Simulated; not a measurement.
# P: a trial structure relaxed, part 2 of 2

Where does P go from the start given, black phosphorus type (Cmce, No. 64)?

DFT PBEsol, scalar-relativistic, plane waves, PAW. The steps go on from the part before.

### 4 Relaxing cell and atoms (candidate A)

input.yaml reads:

```yaml
crystal:
  lattice:
    - [1.6748170274, -5.1017413388, 0.0]
    - [1.6748170274, 5.1017413388, 0.0]
    - [0.0, 0.0, 4.1245667385]
  atoms:
    - { symbol: P, position: [0.1063810803, 0.8936189197, 0.9298112023] }
    - { symbol: P, position: [0.6063810803, 0.3936189197, 0.5701887977] }
    - { symbol: P, position: [0.8936189197, 0.1063810803, 0.0701887977] }
    - { symbol: P, position: [0.3936189197, 0.6063810803, 0.4298112023] }
basis:
  ecutwfc: 420
kpoints:
  mp_grid: { grid: [14, 14, 12] }
hamiltonian:
  xc: pbesol
scf:
  occupations: { method: gaussian, width: 0.1 }
output:
  forces: true
  stress: true
  eigenvalues: true
relax:
  adjacent_minimum: "off"
  f_tol: 0.01
  max_steps: 80
  cell: { stress_tol: 0.05 }
```

What it wrote:

```text
Warning: RAYON_NUM_THREADS=1 ignored (pool sized by the plan → 1); use --threads N
Engine: dft, aarch64-unknown-linux-gnu
Pseudopotentials: kind: paw
Pseudopotential: P, paw, valence charge 5, recommended cutoff 420 eV (normal), P.paw
Functional definition: PBEsol
  exchange = pbesol_x
  correlation = pbesol_c
Crystal: 4 atoms, lattice volume = 70.485 Å³
Basis set: ecut = 420 eV, 1381 PW (Γ), exchange–correlation on 72×72×60 points (8 copies of the dense FFT grid, shifted against one another)
Bands: 14, of which v1, the nominal top of the filled ones, is band 10 counted from 1 (9 counted from 0)
Symmetry: 8 space group operations
Space group: Cmce (ITA 64), of the structure as read, at distance tolerance 4.1e-5 Å
k-points: 399 of 2352
Non-local potential: P, projectors of the file, l = 0: 2, l = 1: 2, l = 2: 2
PAW form: soft (Blöchl's): semilocal exchange-correlation on the pseudo side does not see the compensation charge
PAW frozen core: P, regenerated for the run's functional, and the local potential with it (the file was generated under x = pbe(κ = 0.804, μ = 0.2195149727645171), c = pbe(β = 0.06672455060314922))
PAW one-centre angular grid: P, 110 points (default); XC on 64 Gauss nodes
Initial density: superposition of atomic densities (neutral atoms: chi_scale 0, normalization atom), corrected by the library's trained network
Initial wavefunctions: pseudopotential atomic-orbital guess
Functional: x = pbesol(κ = 0.804, μ = 0.12345679012345678), c = pbesol(β = 0.046)
SCF iter   1: F=—  HF=-2960.144450 eV  |F-HF|=—  |Δ(HF+E_count)|=         —  Δρ=4.05e-3  dr2=9.99e-3  ethr=1.77e-3  ⟨swp⟩=7.3  Hψ=40109  notcnv=0
preconditioner: auto → Kerker (q_TF=auto, 2.212 Å⁻¹)  [metal: Δε(μ)=0.041 eV  Ē_g=8.976 eV  σ=0.100 eV  W_gap=0.22  n_scr=12 (ndim 8)  ℏωp=19.8 eV  f_vac=0.000  D(μ)=0.16/eV (n_scr^D=0)]
SCF iter   2: F=—  HF=-2960.143118 eV  |F-HF|=—  |Δ(HF+E_count)|=   1.33e-3  Δρ=2.37e-3  dr2=3.65e-3  ethr=4.99e-5  ⟨swp⟩=2.4  Hψ=11989  notcnv=0
SCF iter   3: F=—  HF=-2960.142504 eV  |F-HF|=—  |Δ(HF+E_count)|=   6.14e-4  Δρ=3.00e-4  dr2=9.19e-5  ethr=1.82e-5  ⟨swp⟩=2.4  Hψ=8823  notcnv=0
SCF iter   4: F=—  HF=-2960.142498 eV  |F-HF|=—  |Δ(HF+E_count)|=   5.65e-6  Δρ=1.32e-4  dr2=1.71e-5  ethr=4.59e-7  ⟨swp⟩=2.7  Hψ=9435  notcnv=0
SCF iter   5: F=—  HF=-2960.142498 eV  |F-HF|=—  |Δ(HF+E_count)|=   1.36e-7  Δρ=1.44e-5  dr2=1.47e-7  ethr=8.55e-8  ⟨swp⟩=2.1  Hψ=8421  notcnv=0
SCF iter   6: F=-2960.142498 eV  HF=-2960.142498 eV  |F-HF|=3.35e-9  |Δ(HF+E_count)|=   4.27e-8  Δρ=3.31e-6  dr2=1.15e-8  ethr=5.00e-10  ⟨swp⟩=7.6  Hψ=32318  notcnv=0
SCF 1 converged in 6 iterations: F = -2960.142498 eV  dr2 = 1.15e-8
relax step   1: F+E_penalty+E_count = -2960.14249816 eV  Δ(F+E_penalty+E_count) = +0.000e0 eV  max|allowed force component| = 2.664e-2 eV/Å  Δτ_max = 0.0000 Å  P = -0.083 GPa  Ω = 70.485 Å³  (6 SCF iters, dr2 threshold 1.00e-7 eV, accepted)
Crystal: 4 atoms, lattice volume = 71.218 Å³
Basis set: ecut = 420 eV, 1389 PW (Γ), exchange–correlation on 72×72×60 points (8 copies of the dense FFT grid, shifted against one another)
Initial density: handed on by an earlier stage of this run
Initial wavefunctions: those handed on with the density
iter 1 solved again at ethr=3.16e-6 eV; its pass at ethr=3.10e-3 eV (dr2=6.32e-4 eV) is discarded
SCF iter   1: F=—  HF=-2960.144212 eV  |F-HF|=—  |Δ(HF+E_count)|=         —  Δρ=1.17e-3  dr2=6.56e-4  ethr=3.16e-6  ⟨swp⟩=2.8  Hψ=47561  notcnv=0
preconditioner: auto → Kerker (q_TF=auto, 2.208 Å⁻¹)  [metal: Δε(μ)=0.051 eV  Ē_g=8.977 eV  σ=0.100 eV  W_gap=0.28  n_scr=12 (ndim 8)  ℏωp=19.7 eV  f_vac=0.000  D(μ)=0.15/eV (n_scr^D=0)]
SCF iter   2: F=—  HF=-2960.144143 eV  |F-HF|=—  |Δ(HF+E_count)|=   6.97e-5  Δρ=6.92e-4  dr2=2.56e-4  ethr=3.16e-6  ⟨swp⟩=1.0  Hψ=5598  notcnv=0
SCF iter   3: F=—  HF=-2960.144103 eV  |F-HF|=—  |Δ(HF+E_count)|=   4.02e-5  Δρ=6.85e-5  dr2=1.99e-6  ethr=1.28e-6  ⟨swp⟩=2.4  Hψ=9364  notcnv=0
SCF iter   4: F=—  HF=-2960.144103 eV  |F-HF|=—  |Δ(HF+E_count)|=   4.41e-8  Δρ=1.56e-5  dr2=4.44e-7  ethr=2.00e-9  ⟨swp⟩=8.2  Hψ=32395  notcnv=0
SCF iter   5: F=-2960.144102 eV  HF=-2960.144102 eV  |F-HF|=3.68e-8  |Δ(HF+E_count)|=   7.51e-8  Δρ=5.16e-6  dr2=5.45e-8  ethr=2.00e-9  ⟨swp⟩=4.7  Hψ=18697  notcnv=0
SCF 2 converged in 5 iterations: F = -2960.144102 eV  dr2 = 5.45e-8
relax step   2: F+E_penalty+E_count = -2960.14410245 eV  Δ(F+E_penalty+E_count) = -1.604e-3 eV  max|allowed force component| = 8.610e-2 eV/Å  Δτ_max = 0.0125 Å  P = -0.090 GPa  Ω = 71.218 Å³  energy of the carried Pulay correction = -1.603e-4 eV  (5 SCF iters, dr2 threshold 4.00e-7 eV, accepted)
Crystal: 4 atoms, lattice volume = 71.268 Å³
Basis set: ecut = 420 eV, 1397 PW (Γ), exchange–correlation on 72×72×60 points (8 copies of the dense FFT grid, shifted against one another)
iter 1 solved again at ethr=7.94e-7 eV; its pass at ethr=3.10e-3 eV (dr2=1.59e-4 eV) is discarded
SCF iter   1: F=—  HF=-2960.145504 eV  |F-HF|=—  |Δ(HF+E_count)|=         —  Δρ=5.02e-4  dr2=1.65e-4  ethr=7.94e-7  ⟨swp⟩=3.2  Hψ=45047  notcnv=0
preconditioner: auto → Kerker (q_TF=auto, 2.208 Å⁻¹)  [metal: Δε(μ)=0.048 eV  Ē_g=8.979 eV  σ=0.100 eV  W_gap=0.27  n_scr=12 (ndim 8)  ℏωp=19.7 eV  f_vac=0.000  D(μ)=0.14/eV (n_scr^D=0)]
SCF iter   2: F=—  HF=-2960.145481 eV  |F-HF|=—  |Δ(HF+E_count)|=   2.29e-5  Δρ=2.89e-4  dr2=5.56e-5  ethr=7.94e-7  ⟨swp⟩=1.1  Hψ=5735  notcnv=0
SCF iter   3: F=—  HF=-2960.145471 eV  |F-HF|=—  |Δ(HF+E_count)|=   1.01e-5  Δρ=3.26e-5  dr2=6.92e-7  ethr=2.78e-7  ⟨swp⟩=2.1  Hψ=8448  notcnv=0
SCF iter   4: F=-2960.145471 eV  HF=-2960.145471 eV  |F-HF|=8.87e-8  |Δ(HF+E_count)|=   6.97e-8  Δρ=7.94e-6  dr2=1.24e-7  ethr=2.00e-9  ⟨swp⟩=8.1  Hψ=31625  notcnv=0
SCF 3 converged in 4 iterations: F = -2960.145471 eV  dr2 = 1.24e-7
relax step   3: F+E_penalty+E_count = -2960.14547124 eV  Δ(F+E_penalty+E_count) = -1.369e-3 eV  max|allowed force component| = 2.825e-2 eV/Å  Δτ_max = 0.0056 Å  P = -0.025 GPa  Ω = 71.268 Å³  energy of the carried Pulay correction = -1.711e-4 eV  (4 SCF iters, dr2 threshold 4.00e-7 eV, accepted)
Crystal: 4 atoms, lattice volume = 71.600 Å³
Basis set: ecut = 420 eV, 1403 PW (Γ), exchange–correlation on 72×72×60 points (8 copies of the dense FFT grid, shifted against one another)
iter 1 solved again at ethr=1.23e-6 eV; its pass at ethr=3.10e-3 eV (dr2=2.46e-4 eV) is discarded
SCF iter   1: F=—  HF=-2960.145990 eV  |F-HF|=—  |Δ(HF+E_count)|=         —  Δρ=6.16e-4  dr2=2.22e-4  ethr=1.23e-6  ⟨swp⟩=3.2  Hψ=45539  notcnv=0
preconditioner: auto → Kerker (q_TF=auto, 2.206 Å⁻¹)  [metal: Δε(μ)=0.025 eV  Ē_g=8.977 eV  σ=0.100 eV  W_gap=0.14  n_scr=12 (ndim 8)  ℏωp=19.6 eV  f_vac=0.000  D(μ)=0.12/eV (n_scr^D=0)]
SCF iter   2: F=—  HF=-2960.145955 eV  |F-HF|=—  |Δ(HF+E_count)|=   3.49e-5  Δρ=3.56e-4  dr2=7.74e-5  ethr=1.11e-6  ⟨swp⟩=1.0  Hψ=5604  notcnv=0
SCF iter   3: F=—  HF=-2960.145942 eV  |F-HF|=—  |Δ(HF+E_count)|=   1.29e-5  Δρ=4.15e-5  dr2=1.11e-6  ethr=3.87e-7  ⟨swp⟩=2.4  Hψ=8454  notcnv=0
SCF iter   4: F=—  HF=-2960.145942 eV  |F-HF|=—  |Δ(HF+E_count)|=   8.97e-8  Δρ=1.05e-5  dr2=1.93e-7  ethr=5.56e-9  ⟨swp⟩=2.5  Hψ=10084  notcnv=0
SCF iter   5: F=-2960.145942 eV  HF=-2960.145942 eV  |F-HF|=8.63e-9  |Δ(HF+E_count)|=   4.29e-8  Δρ=2.92e-6  dr2=1.53e-8  ethr=2.49e-10  ⟨swp⟩=7.3  Hψ=29587  notcnv=0
SCF 4 converged in 5 iterations: F = -2960.145942 eV  dr2 = 1.53e-8
relax step   4: F+E_penalty+E_count = -2960.14594211 eV  Δ(F+E_penalty+E_count) = -4.709e-4 eV  max|allowed force component| = 1.124e-2 eV/Å  Δτ_max = 0.0063 Å  P = +0.022 GPa  Ω = 71.600 Å³  energy of the carried Pulay correction = -2.432e-4 eV  (5 SCF iters, dr2 threshold 4.99e-8 eV, accepted)
Crystal: 4 atoms, lattice volume = 71.663 Å³
iter 1 solved again at ethr=2.98e-8 eV; its pass at ethr=3.10e-3 eV (dr2=5.96e-6 eV) is discarded
SCF iter   1: F=—  HF=-2960.145951 eV  |F-HF|=—  |Δ(HF+E_count)|=         —  Δρ=9.45e-5  dr2=5.41e-6  ethr=2.98e-8  ⟨swp⟩=3.3  Hψ=45167  notcnv=0
preconditioner: auto → Kerker (q_TF=auto, 2.206 Å⁻¹)  [metal: Δε(μ)=0.022 eV  Ē_g=8.974 eV  σ=0.100 eV  W_gap=0.12  n_scr=12 (ndim 8)  ℏωp=19.6 eV  f_vac=0.000  D(μ)=0.12/eV (n_scr^D=0)]
SCF iter   2: F=—  HF=-2960.145953 eV  |F-HF|=—  |Δ(HF+E_count)|=   1.95e-6  Δρ=5.56e-5  dr2=1.98e-6  ethr=2.70e-8  ⟨swp⟩=1.0  Hψ=5586  notcnv=0
SCF iter   3: F=—  HF=-2960.145953 eV  |F-HF|=—  |Δ(HF+E_count)|=   3.51e-7  Δρ=6.90e-6  dr2=2.68e-8  ethr=9.92e-9  ⟨swp⟩=2.4  Hψ=8300  notcnv=0
SCF iter   4: F=-2960.145953 eV  HF=-2960.145953 eV  |F-HF|=2.56e-9  |Δ(HF+E_count)|=   6.34e-9  Δρ=1.40e-6  dr2=3.60e-9  ethr=1.13e-10  ⟨swp⟩=6.5  Hψ=27179  notcnv=0
SCF 5 converged in 4 iterations: F = -2960.145953 eV  dr2 = 3.60e-9
relax step   5: F+E_penalty+E_count = -2960.14595299 eV  Δ(F+E_penalty+E_count) = -1.089e-5 eV  max|allowed force component| = 2.308e-3 eV/Å  Δτ_max = 0.0005 Å  P = -0.003 GPa  Ω = 71.663 Å³  energy of the carried Pulay correction = -2.567e-4 eV  (4 SCF iters, dr2 threshold 2.27e-8 eV, accepted)
Basis set: ecut = 420 eV, 1403 PW (Γ), exchange–correlation on 80×80×60 points (8 copies of the dense FFT grid, shifted against one another)
Initial wavefunctions: pseudopotential atomic-orbital guess (no wavefunctions were taken with the density)
iter 1 solved again at ethr=5.45e-7 eV; its pass at ethr=3.10e-3 eV (dr2=1.09e-4 eV) is discarded
SCF iter   1: F=—  HF=-2960.146299 eV  |F-HF|=—  |Δ(HF+E_count)|=         —  Δρ=2.76e-5  dr2=5.34e-8  ethr=5.45e-7  ⟨swp⟩=4.1  Hψ=59003  notcnv=0
eigensolver tolerance schedule: the retry pair's looser diagonalisation over-reported the residual by 2042.49 of it (diagonalisation noise at 0.56 of the residual, at the tolerance the schedule requests for it); recorded, not acted on — ethr = c·dr2/N_el stays at c = 1.0e-1
preconditioner: auto → Kerker (q_TF=auto, 2.206 Å⁻¹)  [metal: Δε(μ)=0.022 eV  Ē_g=8.974 eV  σ=0.100 eV  W_gap=0.13  n_scr=12 (ndim 8)  ℏωp=19.6 eV  f_vac=0.000  D(μ)=0.12/eV (n_scr^D=0)]
SCF iter   2: F=—  HF=-2960.146298 eV  |F-HF|=—  |Δ(HF+E_count)|=   1.19e-6  Δρ=1.45e-5  dr2=1.48e-8  ethr=2.67e-10  ⟨swp⟩=3.4  Hψ=11910  notcnv=0
SCF iter   3: F=—  HF=-2960.146298 eV  |F-HF|=—  |Δ(HF+E_count)|=   8.57e-8  Δρ=5.98e-7  dr2=1.36e-10  ethr=7.42e-11  ⟨swp⟩=2.6  Hψ=9540  notcnv=0
SCF iter   4: F=-2960.146298 eV  HF=-2960.146298 eV  |F-HF|=3.64e-12  |Δ(HF+E_count)|=  2.68e-11  Δρ=2.70e-7  dr2=3.86e-11  ethr=1.00e-12  ⟨swp⟩=7.9  Hψ=30183  notcnv=0
SCF 6 converged in 4 iterations: F = -2960.146298 eV  dr2 = 3.86e-11
relax step   6: F+E_penalty+E_count = -2960.14629816 eV  Δ(F+E_penalty+E_count) = -3.452e-4 eV  max|allowed force component| = 2.381e-3 eV/Å  Δτ_max = 0.0000 Å  P = +0.007 GPa  Ω = 71.663 Å³  stress off target by 1.00e-2 GPa  SCF on the basis re-selected at this cell (its energy is not comparable with the rows above)  (4 SCF iters)
basis re-selected at this cell: Δ(F+E_penalty+E_count) = -3.452e-4 eV, ΔP = +0.010 GPa vs the last step (what re-selecting the basis moved, of the pressure what is left beyond the Pulay correction that the steps carried, after the strain that the cell walked since its last selection, with what the two solves' SCF thresholds leave and, on support functions, any second-order correction that the steps lacked; it is no measure of the basis error at this ecutwfc). The dense FFT grid was sized anew with the basis: this SCF ran on 40×40×30 points, the steps before it on 36×36×30, so part of this shift can come from that change (see relax.cell in the input reference). This SCF's stress stands 1.00e-2 GPa from its target on what of the cell is left free (relax.cell.stress_tol is 5.00e-2 GPa) and its largest allowed force component is 2.38e-3 eV/Å (relax.f_tol is 1.00e-2 eV/Å): within both
SCF converged after 4 iterations
Free energy (F): -2960.146298 eV
Harris-Foulkes:  -2960.146298 eV  (|F-HF|=3.64e-12)
Internal energy: -2960.145685 eV  (E = F + TS)
E sigma→0 (E₀):  -2960.145992 eV
Entropy (-TS):   -0.000613 eV (-0.153 meV/atom)
Fermi energy:    8.256412 eV
--- Per-component energies (eV) ---
  E_band       = 30.060628
  E_kinetic    = 280.764411
  E_local      = -234.963098  (includes V_loc(G=0)·N_el)
  E_nonlocal   = 136.260155
  E_hartree    = 60.621676
  E_xc         = -243.907869
  E_vxc        = -242.691898  (∫ρ·V_xc dr)
  E_paw        = -2216.427874  (= ΣΔE_a)
  E_vpaw       = -30.552318  (= ΣTr[D̂ρ^β])
  E_aug_tail   = 0.000012  (compensation charges beyond the density's cutoff)
  E_ewald      = -742.677483
  E_core_change = 0.184384  (= ΣΔE_core)
  E_smearing   = -0.000613  (= −TS)
  E_closure    = 0.000000  (closes the sum)
  Σ components = -2960.146298   (vs F -2960.146298, Δ=0.00e0)
--- Forces (eV/Å), atoms counted from 1 ---
  atom   1  P     -0.00000000     0.00238097    -0.00073696
  atom   2  P      0.00000000     0.00238097     0.00073696
  atom   3  P      0.00000000    -0.00238097     0.00073696
  atom   4  P     -0.00000000    -0.00238097    -0.00073696
  max |Σ_I F_I| component: 1.39e-17 eV/Å
--- Stress (GPa, compression-positive) ---
        0.004572       0.000000       0.000000
        0.000000       0.005477      -0.000000
        0.000000      -0.000000       0.010025
  P = ⅓ Tr σ = 0.0067 GPa (0.067 kbar)
--- Band table (eV; the first three rows and the last of 399) ---
  k-point 0: bands = ["-7.7014", "-4.4131", "-0.8979", "1.0146", "3.1584", "3.9942", "4.2248", "5.3718", "5.6771", "6.9350", "9.2056", "9.4277", "10.1450", "11.6554"]
  k-point 1: bands = ["-7.6559", "-4.4578", "-0.9976", "1.0322", "3.3861", "3.5444", "4.2594", "5.6781", "5.8626", "6.6393", "9.2471", "9.7558", "10.1122", "11.4854"]
  k-point 2: bands = ["-7.5201", "-4.6061", "-1.1878", "1.0490", "2.8594", "3.9559", "4.3610", "5.6737", "6.0184", "6.6920", "9.4231", "9.9807", "10.4175", "11.1047"]
  k-point 398: bands = ["-6.0268", "-6.0268", "-1.5794", "-1.5794", "5.1367", "5.1367", "5.8054", "5.8054", "6.9814", "6.9814", "9.5607", "9.5607", "10.9284", "10.9284"]
--- Relaxed structure (5 steps of the walk, 5 accepted, 1 SCFs on fresh bases) ---
  F+E_penalty+E_count = -2960.14629816 eV   max|allowed force component| = 2.381e-3 eV/Å   (the final SCF, on the basis selected at the relaxed cell)
  cell:  # Å, volume = 71.6626 Å³
    - [1.6586866907975752, -5.147119413335609, -9.783637713199867e-33]
    - [1.6586866907975752, 5.147119413335609, 3.536710264484117e-33]
    - [-6.92293005030983e-33, 5.384501150240979e-33, 4.196950101544591]
  atoms:
    - { symbol: P, position: [0.10524493632174886, 0.8947550636782509, 0.9271013883518922] }
    - { symbol: P, position: [0.6052449363217489, 0.3947550636782509, 0.5728986116481076] }
    - { symbol: P, position: [0.8947550636782509, 0.10524493632174886, 0.0728986116481077] }
    - { symbol: P, position: [0.3947550636782509, 0.6052449363217489, 0.42710138835189215] }
```

Wall time 2.5 min (1 thread of an Arm CPU, shared host); peak memory 0.63 GiB.

Step by step:

| step | E - E(step 1) (eV/cell) | largest force component (eV/Å) | pressure (GPa) | volume (Å³) |
| --- | --- | --- | --- | --- |
| 1 | 0.0000 | 0.0266 | -0.08 | 70.48 |
| 2 | -0.0016 | 0.0861 | -0.09 | 71.22 |
| 3 | -0.0030 | 0.0283 | -0.02 | 71.27 |
| 4 | -0.0034 | 0.0112 | 0.02 | 71.60 |
| 5 | -0.0035 | 0.0023 | 0.00 | 71.66 |
| 6 | -0.0038 | 0.0024 | 0.01 | 71.66 |

Step 1 is the start. Step 6 repeats the geometry before it on a plane-wave basis chosen anew for that cell, so its energy need not be comparable with the rows above.

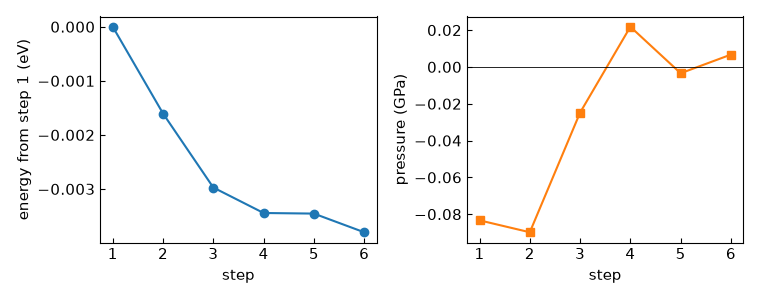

Energy and pressure along the relaxation.

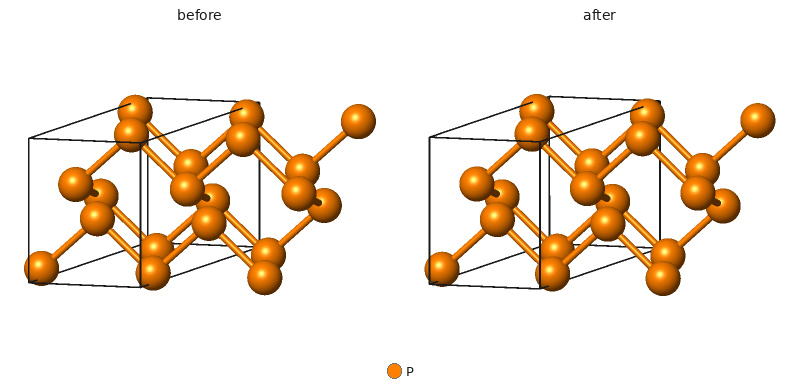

The structure before (left) and after (right) the relaxation, drawn at the same scale.

Lengths and angles in the start's conventional setting:

|  | before | after | change |
| --- | --- | --- | --- |
| a (Å) | 3.350 | 3.317 | -1.0 % |
| b (Å) | 10.203 | 10.294 | +0.9 % |
| c (Å) | 4.125 | 4.197 | +1.8 % |
| volume (Å³/atom) | 17.62 | 17.92 | +1.7 % |
| shortest distance (Å) | 2.237 | 2.227 | -0.4 % |
| space group (0.01 Å) | Cmce | Cmce | same |

Forces and stress were held to the start's 8 operations: a distortion of lower symmetry was not tested.

### 5 Ranking

What follows sums up all 2 parts.

Rows marked E are candidates relaxed earlier by the same steps.

```
candidate                                 start  space group at the end  atoms  volume (Å³/atom)  energy above the lowest (meV/atom)  gap on the mesh (eV)
        A  black phosphorus type (Cmce, No. 64)                    Cmce      4             17.92                                 0.0                  0.00
       E1            iodine type (Cmce, No. 64)                  I4/mmm      1             17.12                               460.0                  0.00
```

A (Cmce) is lowest, 460 meV/atom under E1. Other structures, not tried here, may lie lower.

These are semilocal Kohn-Sham gaps, which aren't the measured quantity. Such gaps usually fall short of the measured ones.
